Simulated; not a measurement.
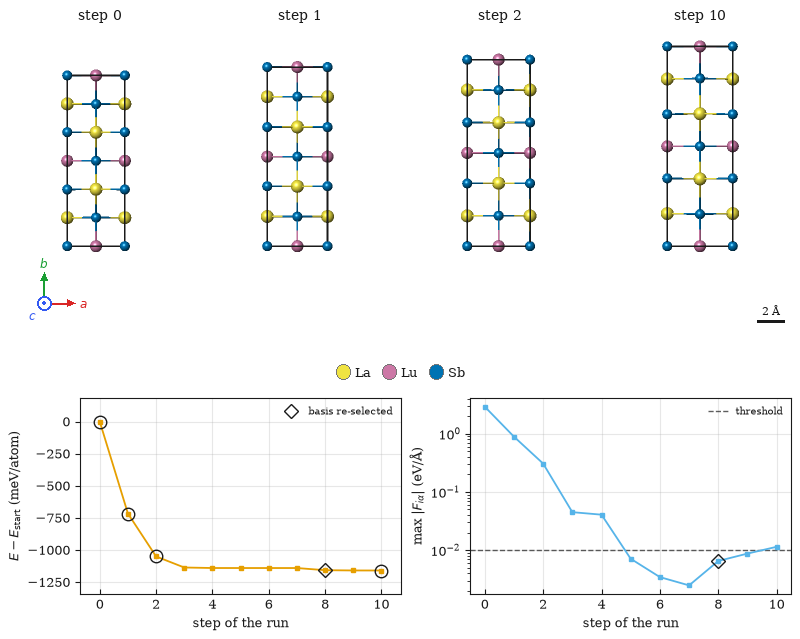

Frames of a relaxation of solid La2LuSb3 (built on the Cu2GeS3-44 type type), marked on the history of the run. The picture is a ball-and-stick view of the conventional cell (2 times the calculation's cell), seen along the c axis. Lengths and directions refer to the drawn axes.

All numbers below come from DFT, PBEsol, plane waves, PAW. Set-up: plane-wave cutoff 420 eV; k-point mesh 6 × 6 × 6; occupations fermi dirac; smearing width 0.03 eV; no spin polarisation; cell and atoms relaxed; force threshold 0.01 eV/Å; at most 120 steps.

Q: Describe the path.

A: The run was cut off at its time limit before the relaxation converged, so the last structure is only a point on the way. A Sb atom moves most relative to the cell: 0.19 Å along −c. Largest moves by element: Sb 0.19 Å, Lu 0.14 Å, La 0.09 Å. Cell: a 4.370 → 4.970 Å (+13.7 %), b 12.961 → 15.161 Å (+17.0 %), c 6.149 → 6.913 Å (+12.4 %). Volume +49.5 %. Among the contacts that change: La–Sb 2.651 → 3.107 Å, La–Sb 2.684 → 3.122 Å, Lu–Sb 2.579 → 2.911 Å, Lu–Sb 2.750 → 2.927 Å. Among the angles between lasting bonds that change: Sb–Lu–Sb 105.2° → 116.2°, Lu–Sb–Lu 105.2° → 116.2°, Sb–La–Sb 111.0° → 106.2°. The space group stays Imm2 (No. 44). The energy falls by 1159 meV per atom in 9 accepted moves (10 points after the start). The largest force component goes from 2.9 to 0.011 eV/Å. The pressure goes from 33.16 to −0.03 GPa. At 1 point the geometry stayed and the basis and grid were re-selected for the new cell (energy shift of 16.8 meV per atom at most each time). Energy changes below include the shifts from bases selected anew. From step 0 to 1: a Sb atom moves most (0.12 Å), volume +14.9 %, energy −716 meV per atom. From step 1 to 2: a Sb atom moves most (0.07 Å), volume +13.6 %, energy −334 meV per atom. From step 2 to 10: Sb atoms move most (0.05 Å), volume +14.6 %, energy −109 meV per atom.

The PBEsol relaxation behind this (6 atoms in its input) was stopped at its time limit after 9.3 min of wall time on 2 threads of Arm Neoverse V2, with a peak memory of 0.84 GiB. Launch command: `dft run input.yaml --threads 2 --pin off --max-ram 2211MiB --backend cpu --events-out ev --progress --plain --runs-dir out`. The host was shared, and the program was a development build.
